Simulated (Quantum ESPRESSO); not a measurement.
# Band structure of GeSe

A single layer of GeSe with a rectangular cell, 2.6 Å from its lowest to its highest nuclei, with a = 4.264 Å and b = 3.978 Å in the plane. The bands below were calculated in Quantum ESPRESSO with the PBE functional (a plane-wave cutoff of 1578 eV). Dots are the computed points. Zero is the top of the valence band.

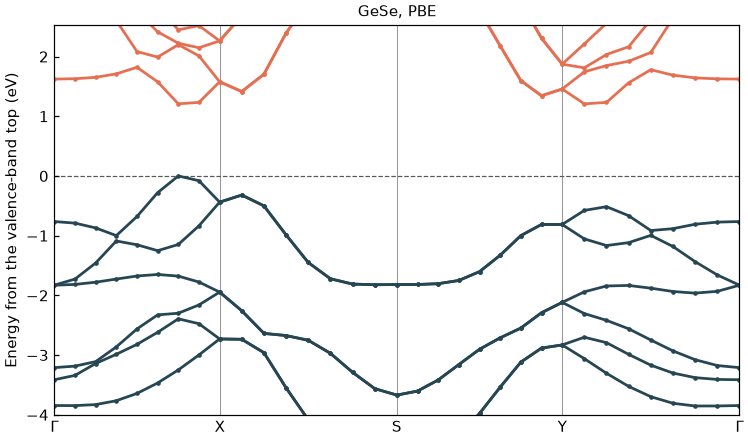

Along this path the valence-band top lies between X and Γ (about 25 % of the way from X) and the conduction-band bottom between Y and Γ (about 12 % of the way from Y). The gap is 1.21 eV, only 1 meV less than the smallest vertical one. Gaps from PBE tend to fall short of measured ones, often by a third or more. Spin–orbit coupling isn't included.

Measured cost of this study's runs, whether or not they are used above (Quantum ESPRESSO's pw.x, PBE, GeSe, 4 atoms, cutoff 116 Ry), all on 8 MPI ranks of Arm Neoverse V2, shared host:

| run | k-mesh | wall time |
| --- | --- | --- |
| SCF | 8×8×1 | 2.1 min |
| bands at fixed density | – | 32 s |

Each time is that of one step. Some steps read the files of earlier runs, which need not all be listed here.

[This study's Quantum ESPRESSO runs used version 7.5.]
